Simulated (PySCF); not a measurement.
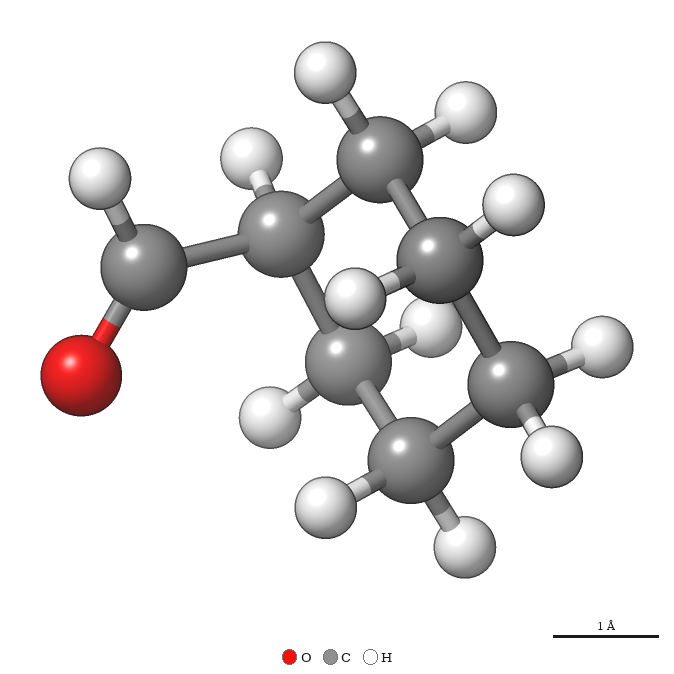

The picture shows a molecular structure as a ball-and-stick model.

The geometry was computed by an optimisation with PBE0-D3(BJ)/def2-SVP. No frequency run is at hand to confirm it as a minimum.

Description:

Formula C₇H₁₂O. Its SMILES string is `O=CC1CCCCC1`. Independent rings (smallest set): 1 of 6 members. Among its groups: aldehyde. The point group is C1. Coordination: 1 C trigonal planar; 6 C tetrahedral.

Cost: the PBE0-D3(BJ)/def2-SVP geometry optimisation behind this (20 atoms in its input) needed 91 s on one thread (processor not recorded).
